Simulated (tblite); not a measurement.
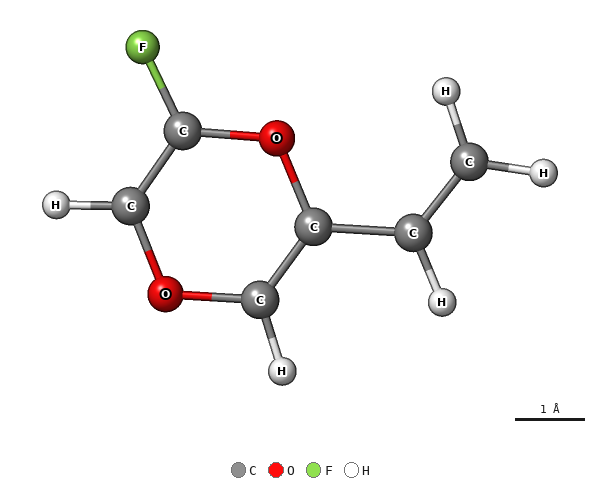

*The input geometry (ball-and-stick view, seen at a tilt).*

# Geometry relaxation, with input and output: C6H5FO2 (part 1 of 2)

System: C6H5FO2.
Method: GFN2-xTB geometry optimisation, gas phase (tblite 0.8.0).

Input:
```
{"job": {"kind": "relax", "xc": "GFN2-xTB", "basis": "xTB"}, "charge": 0, "multiplicity": 1}
C     -2.175900     1.105100    -1.019800
C     -1.711500    -0.020400    -0.496700
C     -0.341100    -0.229400    -0.021300
C      0.080900    -1.375200     0.493700
O      1.376900    -1.571600     0.950000
C      2.212600    -0.484900     0.805800
C      1.816900     0.684200     0.283700
F      2.704100     1.703100     0.193500
O      0.516900     0.859800    -0.152200
H     -1.572800     1.991600    -1.143600
H     -3.221900     1.171700    -1.342700
H     -2.387800    -0.874400    -0.387400
H     -0.516500    -2.273600     0.650600
H      3.218500    -0.686500     1.164200
```

The first line tells a small driver script what to run in tblite; the rest is the geometry in Å.

Hardware: 1 CPU thread, shared host.

Run as:
```bash
OMP_NUM_THREADS=1 python <driver script> task.json out
```

Output:
```
step      E/eV     max force
  0    -766.80725    1.667
  1    -766.88188    1.252
  2    -766.92430    0.633
  3    -766.95205    0.568
  4    -766.97521    0.587
  5    -766.98657    0.282
  6    -766.99027    0.175
  7    -766.99264    0.174
  8    -766.99505    0.165
  9    -766.99646    0.138
 10    -766.99738    0.092
 11    -766.99799    0.068
 12    -766.99844    0.057
 13    -766.99874    0.057
 14    -766.99904    0.053
 15    -766.99937    0.050
 16    -766.99973    0.050
 17    -767.00008    0.042
 18    -767.00037    0.048
 19    -767.00058    0.045
 20    -767.00076    0.037
 21    -767.00094    0.037
 22    -767.00116    0.050
 23    -767.00142    0.059
 24    -767.00165    0.047
 25    -767.00181    0.031
 26    -767.00190    0.024
 27    -767.00198    0.032
 28    -767.00205    0.032
 29    -767.00211    0.020
 30    -767.00215    0.016
 31    -767.00217    0.009
```

Trajectory as extended XYZ (Å, eV, eV/Å), 32 frames, from step=0 to step=31:
```
14
Properties=species:S:1:pos:R:3:forces:R:3 step=0 energy=-766.80725
C    -2.1759    1.1051   -1.0198   -0.5770   0.3280  -0.2470
C    -1.7115   -0.0204   -0.4967    0.2190  -0.4050   0.2600
C    -0.3411   -0.2294   -0.0213   -0.6350   0.0170  -0.2290
C     0.0809   -1.3752    0.4937    0.3220  -0.6920   0.4320
O     1.3769   -1.5716    0.9500   -0.1650  -0.1990  -0.0230
C     2.2126   -0.4849    0.8058    0.3450   0.6750  -0.1270
C     1.8169    0.6842    0.2837    0.2180  -1.5290   0.6270
F     2.7041    1.7031    0.1935   -1.1530  -0.3770  -0.2300
O     0.5169    0.8598   -0.1522    0.5170   1.4720  -0.3680
H    -1.5728    1.9916   -1.1436   -0.0090  -0.1540   0.0230
H    -3.2219    1.1717   -1.3427    0.6250   0.0120   0.1670
H    -2.3878   -0.8744   -0.3874    0.4730   0.2330   0.0200
H    -0.5165   -2.2736    0.6506    0.1670   0.4830  -0.1630
H     3.2185   -0.6865    1.1642   -0.3450   0.1370  -0.1410
14
Properties=species:S:1:pos:R:3:forces:R:3 step=1 energy=-766.88188
C    -2.1842    1.1098   -1.0233    0.2400  -0.4000   0.2350
C    -1.7083   -0.0262   -0.4930   -0.1400   0.5040  -0.1720
C    -0.3501   -0.2292   -0.0245    0.1790  -0.1730   0.0840
C     0.0855   -1.3851    0.4999    0.2330   0.5260  -0.0380
O     1.3745   -1.5745    0.9496    0.0980  -0.0070  -0.0090
C     2.2176   -0.4752    0.8040    0.2800  -1.1220   0.4800
C     1.8200    0.6623    0.2927   -0.6210   0.5220  -0.3330
F     2.6876    1.6977    0.1902   -0.9970  -0.4230  -0.1670
O     0.5242    0.8808   -0.1575    0.4850   0.4220  -0.0130
H    -1.5729    1.9894   -1.1432   -0.0060  -0.1070   0.0110
H    -3.2130    1.1719   -1.3404    0.1120   0.0390   0.0130
H    -2.3811   -0.8710   -0.3871    0.2870   0.0050   0.0520
H    -0.5141   -2.2667    0.6483   -0.0380   0.1060  -0.0800
H     3.2136   -0.6846    1.1622   -0.1110   0.1060  -0.0630
14
Properties=species:S:1:pos:R:3:forces:R:3 step=2 energy=-766.92430
C    -2.1845    1.1063   -1.0216    0.2970  -0.0120   0.1130
C    -1.7089   -0.0218   -0.4938    0.0780   0.1400   0.0050
C    -0.3517   -0.2315   -0.0248    0.3540   0.2370   0.0070
C     0.0907   -1.3823    0.5021    0.1900   0.5120  -0.0640
O     1.3749   -1.5758    0.9494    0.0070  -0.2570   0.0610
C     2.2236   -0.4865    0.8098   -0.3990  -0.0820  -0.0790
C     1.8128    0.6598    0.2920   -0.3310  -0.3010   0.0280
F     2.6665    1.6895    0.1864   -0.6050  -0.0880  -0.1630
O     0.5342    0.8960   -0.1600    0.0190  -0.1040   0.0350
H    -1.5730    1.9870   -1.1429   -0.0130  -0.1190   0.0170
H    -3.2075    1.1725   -1.3391   -0.0650   0.0330  -0.0340
H    -2.3741   -0.8695   -0.3863    0.2030  -0.0540   0.0540
H    -0.5136   -2.2621    0.6462   -0.0250   0.1000  -0.0690
H     3.2099   -0.6822    1.1605    0.2910  -0.0050   0.0910
14
Properties=species:S:1:pos:R:3:forces:R:3 step=3 energy=-766.95205
C    -2.1803    1.1050   -1.0191    0.0200   0.1760  -0.0390
C    -1.7073   -0.0177   -0.4935    0.2890  -0.1710   0.1600
C    -0.3471   -0.2281   -0.0253    0.2540   0.4990  -0.0960
C     0.0977   -1.3725    0.5029   -0.0170   0.0490   0.0140
O     1.3748   -1.5818    0.9503   -0.0140  -0.2800   0.0730
C     2.2199   -0.4925    0.8111   -0.1280  -0.0790  -0.0050
C     1.8033    0.6498    0.2935   -0.2130  -0.1980   0.0170
F     2.6419    1.6828    0.1809   -0.3000   0.0870  -0.1300
O     0.5408    0.9048   -0.1613   -0.3220  -0.3330   0.0160
H    -1.5734    1.9832   -1.1424    0.0830   0.0060   0.0060
H    -3.2046    1.1735   -1.3388   -0.0140   0.0180  -0.0120
H    -2.3657   -0.8692   -0.3848    0.1590  -0.0700   0.0530
H    -0.5135   -2.2569    0.6434    0.0680   0.2730  -0.0960
H     3.2128   -0.6808    1.1610    0.1360   0.0210   0.0380
14
Properties=species:S:1:pos:R:3:forces:R:3 step=4 energy=-766.97521
C    -2.1770    1.1067   -1.0176   -0.0150  -0.0860   0.0320
C    -1.6997   -0.0171   -0.4900    0.1780   0.0300   0.0410
C    -0.3386   -0.2152   -0.0279    0.1570   0.0600   0.0500
C     0.1039   -1.3635    0.5046   -0.2170   0.0810  -0.0890
O     1.3746   -1.5927    0.9526    0.0140  -0.2520   0.0860
C     2.2169   -0.5031    0.8142   -0.0380   0.1960  -0.0780
C     1.7890    0.6380    0.2944    0.1080  -0.3250   0.1420
F     2.6103    1.6772    0.1728   -0.0040   0.2260  -0.0860
O     0.5415    0.9087   -0.1628   -0.5110  -0.2840  -0.0530
H    -1.5717    1.9798   -1.1418    0.1720   0.1510  -0.0110
H    -3.2010    1.1748   -1.3384   -0.0150   0.0050  -0.0040
H    -2.3538   -0.8701   -0.3822    0.1320  -0.0960   0.0640
H    -0.5116   -2.2454    0.6385    0.0220   0.2690  -0.0970
H     3.2164   -0.6785    1.1616    0.0160   0.0250   0.0030
14
Properties=species:S:1:pos:R:3:forces:R:3 step=5 energy=-766.98657
C    -2.1747    1.1046   -1.0155   -0.0200   0.1500  -0.0570
C    -1.6934   -0.0144   -0.4883    0.0820  -0.1770   0.0780
C    -0.3309   -0.2087   -0.0278   -0.1210   0.0200  -0.0110
C     0.1036   -1.3556    0.5034   -0.0540  -0.1840   0.0320
O     1.3751   -1.6027    0.9552    0.0250  -0.0110   0.0130
C     2.2151   -0.5075    0.8154    0.0260  -0.0600   0.0270
C     1.7824    0.6277    0.2966    0.0610   0.0790  -0.0190
F     2.5924    1.6776    0.1669    0.0360   0.1340  -0.0380
O     0.5338    0.9063   -0.1645   -0.2130  -0.1850   0.0020
H    -1.5678    1.9807   -1.1417    0.1020   0.0650   0.0030
H    -3.1994    1.1756   -1.3383    0.0360  -0.0170   0.0200
H    -2.3448   -0.8724   -0.3796    0.1650  -0.0360   0.0580
H    -0.5105   -2.2349    0.6342   -0.0710   0.1920  -0.0900
H     3.2184   -0.6767    1.1618   -0.0530   0.0300  -0.0180
14
Properties=species:S:1:pos:R:3:forces:R:3 step=6 energy=-766.99027
C    -2.1737    1.1061   -1.0156    0.0500  -0.0160   0.0190
C    -1.6911   -0.0161   -0.4870   -0.0370   0.0390  -0.0290
C    -0.3307   -0.2075   -0.0276   -0.1120  -0.1290   0.0380
C     0.1026   -1.3559    0.5032    0.0170  -0.0810   0.0170
O     1.3758   -1.6049    0.9560    0.0070   0.0280  -0.0050
C     2.2144   -0.5094    0.8159    0.0090   0.0230  -0.0070
C     1.7820    0.6273    0.2965    0.0260   0.0410  -0.0160
F     2.5897    1.6800    0.1651   -0.0050   0.0750  -0.0290
O     0.5285    0.9020   -0.1646   -0.0190  -0.0420   0.0090
H    -1.5653    1.9820   -1.1416    0.0820   0.0430   0.0060
H    -3.1989    1.1755   -1.3381    0.0510  -0.0130   0.0220
H    -2.3404   -0.8736   -0.3781    0.1230  -0.0630   0.0560
H    -0.5118   -2.2299    0.6320   -0.1380   0.0710  -0.0660
H     3.2184   -0.6760    1.1617   -0.0540   0.0220  -0.0160
14
Properties=species:S:1:pos:R:3:forces:R:3 step=7 energy=-766.99264
C    -2.1723    1.1065   -1.0153    0.0590   0.0160   0.0090
C    -1.6906   -0.0161   -0.4869   -0.0530   0.0310  -0.0270
C    -0.3326   -0.2092   -0.0268   -0.0320  -0.1360   0.0550
C     0.1024   -1.3575    0.5034    0.0340   0.0080  -0.0050
O     1.3762   -1.6056    0.9564    0.0000   0.0430  -0.0130
C     2.2140   -0.5095    0.8158   -0.0070   0.0380  -0.0160
C     1.7823    0.6276    0.2963   -0.0280   0.0560  -0.0350
F     2.5884    1.6828    0.1636   -0.0460   0.0190  -0.0220
O     0.5253    0.8988   -0.1644    0.0830   0.0170   0.0200
H    -1.5625    1.9835   -1.1415    0.0470  -0.0070   0.0140
H    -3.1978    1.1753   -1.3376    0.0600  -0.0050   0.0220
H    -2.3359   -0.8756   -0.3763    0.0790  -0.0650   0.0450
H    -0.5150   -2.2261    0.6295   -0.1670  -0.0280  -0.0400
H     3.2175   -0.6752    1.1615   -0.0300   0.0130  -0.0070
14
Properties=species:S:1:pos:R:3:forces:R:3 step=8 energy=-766.99505
C    -2.1696    1.1083   -1.0151    0.0850  -0.0530   0.0400
C    -1.6903   -0.0165   -0.4867   -0.0410   0.0730  -0.0320
C    -0.3348   -0.2131   -0.0249    0.0390   0.0100   0.0100
C     0.1027   -1.3591    0.5036    0.0320  -0.0390   0.0170
O     1.3766   -1.6062    0.9566   -0.0210   0.0460  -0.0220
C     2.2134   -0.5089    0.8154   -0.0230   0.0610  -0.0280
C     1.7816    0.6283    0.2954   -0.0540   0.0400  -0.0340
F     2.5847    1.6864    0.1611   -0.0610  -0.0180  -0.0150
O     0.5229    0.8954   -0.1639    0.1060   0.0490   0.0180
H    -1.5581    1.9849   -1.1409    0.0280  -0.0340   0.0200
H    -3.1950    1.1749   -1.3365    0.0440   0.0130   0.0090
H    -2.3286   -0.8792   -0.3731    0.0030  -0.0670   0.0240
H    -0.5222   -2.2218    0.6257   -0.1400  -0.0870  -0.0120
H     3.2160   -0.6740    1.1610    0.0030   0.0060   0.0050
14
Properties=species:S:1:pos:R:3:forces:R:3 step=9 energy=-766.99646
C    -2.1665    1.1086   -1.0143    0.0230   0.0140  -0.0010
C    -1.6903   -0.0157   -0.4868    0.0260  -0.0470   0.0310
C    -0.3357   -0.2145   -0.0237    0.0890  -0.0160   0.0250
C     0.1035   -1.3615    0.5043   -0.0540   0.0520  -0.0350
O     1.3765   -1.6062    0.9565   -0.0090   0.0180  -0.0090
C     2.2127   -0.5077    0.8148   -0.0170   0.0520  -0.0230
C     1.7801    0.6290    0.2945   -0.0350   0.0210  -0.0200
F     2.5803    1.6886    0.1588   -0.0410  -0.0140  -0.0110
O     0.5224    0.8939   -0.1634    0.0610   0.0720  -0.0020
H    -1.5543    1.9853   -1.1402    0.0200  -0.0500   0.0240
H    -3.1921    1.1749   -1.3355    0.0480   0.0240   0.0050
H    -2.3231   -0.8828   -0.3704   -0.0270  -0.0290   0.0030
H    -0.5293   -2.2195    0.6226   -0.0910  -0.1030   0.0080
H     3.2150   -0.6729    1.1607    0.0080   0.0060   0.0050
14
Properties=species:S:1:pos:R:3:forces:R:3 step=10 energy=-766.99738
C    -2.1643    1.1092   -1.0139    0.0300  -0.0450   0.0220
C    -1.6896   -0.0164   -0.4862    0.0360  -0.0310   0.0280
C    -0.3349   -0.2157   -0.0226    0.0520   0.0730  -0.0200
C     0.1028   -1.3623    0.5041   -0.0480  -0.0300  -0.0020
O     1.3763   -1.6059    0.9563   -0.0280   0.0070  -0.0120
C     2.2122   -0.5062    0.8141   -0.0150   0.0210  -0.0110
C     1.7787    0.6297    0.2936   -0.0050   0.0090  -0.0050
F     2.5768    1.6898    0.1571   -0.0060   0.0120  -0.0100
O     0.5230    0.8943   -0.1633   -0.0140   0.0430  -0.0130
H    -1.5515    1.9848   -1.1393    0.0290  -0.0400   0.0230
H    -3.1894    1.1753   -1.3348    0.0270   0.0300  -0.0040
H    -2.3199   -0.8855   -0.3686   -0.0390  -0.0060  -0.0070
H    -0.5352   -2.2195    0.6207   -0.0230  -0.0530   0.0100
H     3.2143   -0.6720    1.1606    0.0040   0.0100   0.0020
14
Properties=species:S:1:pos:R:3:forces:R:3 step=11 energy=-766.99799
C    -2.1625    1.1084   -1.0131    0.0080  -0.0300   0.0120
C    -1.6888   -0.0171   -0.4855    0.0350  -0.0490   0.0310
C    -0.3336   -0.2152   -0.0224    0.0130   0.0340  -0.0170
C     0.1016   -1.3634    0.5040   -0.0450  -0.0100  -0.0080
O     1.3756   -1.6054    0.9559   -0.0240  -0.0060  -0.0060
C     2.2117   -0.5051    0.8136   -0.0150  -0.0070  -0.0010
C     1.7779    0.6305    0.2929    0.0130   0.0060   0.0030
F     2.5751    1.6906    0.1562    0.0170   0.0300  -0.0090
O     0.5233    0.8955   -0.1634   -0.0480   0.0210  -0.0170
H    -1.5495    1.9837   -1.1384    0.0350  -0.0360   0.0240
H    -3.1874    1.1762   -1.3345    0.0270   0.0260  -0.0030
H    -2.3192   -0.8870   -0.3679   -0.0250   0.0150  -0.0100
H    -0.5388   -2.2208    0.6200    0.0200  -0.0080   0.0060
H     3.2139   -0.6714    1.1605   -0.0110   0.0140  -0.0050
14
Properties=species:S:1:pos:R:3:forces:R:3 step=12 energy=-766.99844
C    -2.1610    1.1072   -1.0123    0.0050  -0.0210   0.0090
C    -1.6877   -0.0185   -0.4845    0.0060  -0.0280   0.0120
C    -0.3324   -0.2145   -0.0225   -0.0230   0.0040  -0.0140
C     0.0999   -1.3641    0.5037   -0.0120  -0.0030  -0.0010
O     1.3747   -1.6050    0.9555   -0.0180  -0.0100  -0.0030
C     2.2109   -0.5043    0.8131   -0.0170  -0.0190   0.0020
C     1.7776    0.6315    0.2924    0.0120   0.0080   0.0030
F     2.5744    1.6917    0.1554    0.0210   0.0280  -0.0070
O     0.5228    0.8969   -0.1638   -0.0420  -0.0010  -0.0090
H    -1.5474    1.9821   -1.1372    0.0390  -0.0340   0.0240
H    -3.1854    1.1773   -1.3344    0.0230   0.0190  -0.0010
H    -2.3193   -0.8878   -0.3676   -0.0130   0.0180  -0.0070
H    -0.5412   -2.2223    0.6197    0.0440   0.0260   0.0010
H     3.2135   -0.6707    1.1604   -0.0240   0.0140  -0.0100
14
Properties=species:S:1:pos:R:3:forces:R:3 step=13 energy=-766.99874
C    -2.1596    1.1060   -1.0116    0.0030  -0.0050   0.0040
C    -1.6870   -0.0198   -0.4836   -0.0190  -0.0080  -0.0050
C    -0.3319   -0.2141   -0.0227   -0.0330  -0.0200  -0.0050
C     0.0985   -1.3645    0.5034    0.0150   0.0110   0.0020
O     1.3737   -1.6048    0.9551   -0.0050  -0.0060   0.0000
C     2.2099   -0.5039    0.8127   -0.0180  -0.0120   0.0000
C     1.7775    0.6324    0.2920   -0.0010   0.0090  -0.0010
F     2.5742    1.6930    0.1546    0.0120   0.0100  -0.0030
O     0.5219    0.8977   -0.1641   -0.0180  -0.0120   0.0000
H    -1.5452    1.9803   -1.1359    0.0410  -0.0320   0.0230
H    -3.1836    1.1784   -1.3343    0.0180   0.0130  -0.0010
H    -2.3196   -0.8882   -0.3674   -0.0100   0.0090  -0.0020
H    -0.5423   -2.2229    0.6195    0.0450   0.0330  -0.0010
H     3.2127   -0.6699    1.1601   -0.0290   0.0110  -0.0110
14
Properties=species:S:1:pos:R:3:forces:R:3 step=14 energy=-766.99904
C    -2.1581    1.1047   -1.0107    0.0030   0.0110  -0.0010
C    -1.6867   -0.0213   -0.4829   -0.0370   0.0090  -0.0180
C    -0.3319   -0.2141   -0.0229   -0.0280  -0.0300   0.0030
C     0.0975   -1.3647    0.5031    0.0360   0.0190   0.0040
O     1.3726   -1.6048    0.9547    0.0110   0.0020   0.0020
C     2.2086   -0.5036    0.8122   -0.0140   0.0040  -0.0040
C     1.7772    0.6334    0.2916   -0.0170   0.0050  -0.0040
F     2.5741    1.6945    0.1538   -0.0030  -0.0130   0.0010
O     0.5207    0.8983   -0.1645    0.0060  -0.0150   0.0060
H    -1.5420    1.9779   -1.1341    0.0420  -0.0250   0.0210
H    -3.1813    1.1798   -1.3342    0.0060   0.0100  -0.0020
H    -2.3200   -0.8887   -0.3672   -0.0140  -0.0070   0.0020
H    -0.5428   -2.2229    0.6191    0.0350   0.0230  -0.0010
H     3.2114   -0.6689    1.1597   -0.0260   0.0070  -0.0090
14
Properties=species:S:1:pos:R:3:forces:R:3 step=15 energy=-766.99937
C    -2.1565    1.1037   -1.0099    0.0020   0.0240  -0.0060
C    -1.6869   -0.0229   -0.4823   -0.0420   0.0160  -0.0230
C    -0.3324   -0.2145   -0.0232   -0.0150  -0.0260   0.0090
C     0.0971   -1.3646    0.5030    0.0430   0.0190   0.0040
O     1.3717   -1.6049    0.9544    0.0270   0.0120   0.0040
C     2.2068   -0.5032    0.8116   -0.0040   0.0210  -0.0070
C     1.7765    0.6345    0.2911   -0.0300  -0.0010  -0.0070
F     2.5737    1.6958    0.1528   -0.0170  -0.0340   0.0050
O     0.5193    0.8987   -0.1647    0.0180  -0.0110   0.0070
H    -1.5376    1.9747   -1.1317    0.0440  -0.0120   0.0160
H    -3.1787    1.1816   -1.3341   -0.0080   0.0100  -0.0060
H    -2.3206   -0.8893   -0.3669   -0.0210  -0.0220   0.0050
H    -0.5426   -2.2224    0.6187    0.0180   0.0030   0.0010
H     3.2094   -0.6677    1.1590   -0.0130   0.0020  -0.0040
14
Properties=species:S:1:pos:R:3:forces:R:3 step=16 energy=-766.99973
C    -2.1546    1.1030   -1.0090    0.0000   0.0290  -0.0090
C    -1.6878   -0.0246   -0.4820   -0.0340   0.0130  -0.0190
C    -0.3333   -0.2151   -0.0234    0.0000  -0.0120   0.0110
C     0.0973   -1.3642    0.5029    0.0330   0.0080   0.0030
O     1.3712   -1.6047    0.9541    0.0370   0.0180   0.0060
C     2.2048   -0.5025    0.8109    0.0100   0.0300  -0.0060
C     1.7752    0.6355    0.2905   -0.0360  -0.0080  -0.0070
F     2.5728    1.6967    0.1518   -0.0250  -0.0430   0.0070
O     0.5178    0.8989   -0.1650    0.0110  -0.0030   0.0020
H    -1.5316    1.9709   -1.1286    0.0400   0.0040   0.0100
H    -3.1759    1.1839   -1.3341   -0.0200   0.0140  -0.0100
H    -2.3218   -0.8903   -0.3666   -0.0250  -0.0290   0.0050
H    -0.5418   -2.2216    0.6183    0.0000  -0.0190   0.0040
H     3.2070   -0.6662    1.1582    0.0090  -0.0010   0.0030
```

Run time: the GFN2-xTB geometry optimisation behind this (14 atoms in its input) took 0.34 s on one thread of Intel Xeon at 2.7 GHz, with a peak memory of 0.18 GiB. The machine was shared with other jobs.
